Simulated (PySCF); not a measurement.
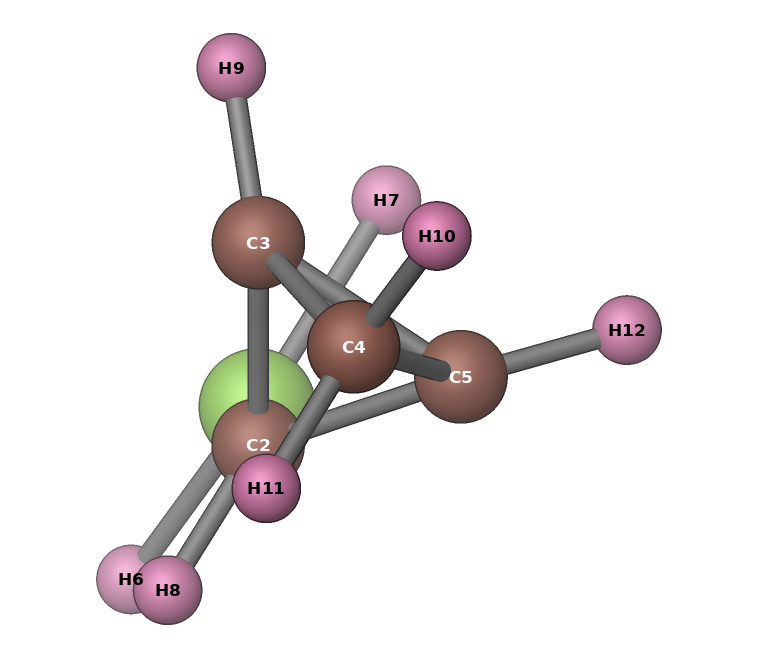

Al1 lies behind C2. The molecule seen nearly along the C2–Al1 bond, C2 in front. Depth is shown by fading: the farther an atom, the more it takes the colour of the background. Computed geometry: PBE0-D3(BJ)/def2-SVP optimisation. No frequency run is at hand to confirm it as a minimum.

**What is the torsion angle C3–C2–Al1–H6? The sign is positive where the front bond must turn clockwise to cover the back bond.**

−146°, anticlinal.

Run time: the PBE0-D3(BJ)/def2-SVP geometry optimisation behind this (12 atoms in its input) took 25 s on one thread of Arm Neoverse V1, with a peak memory of 0.46 GiB. The host was shared, so the time is rough.
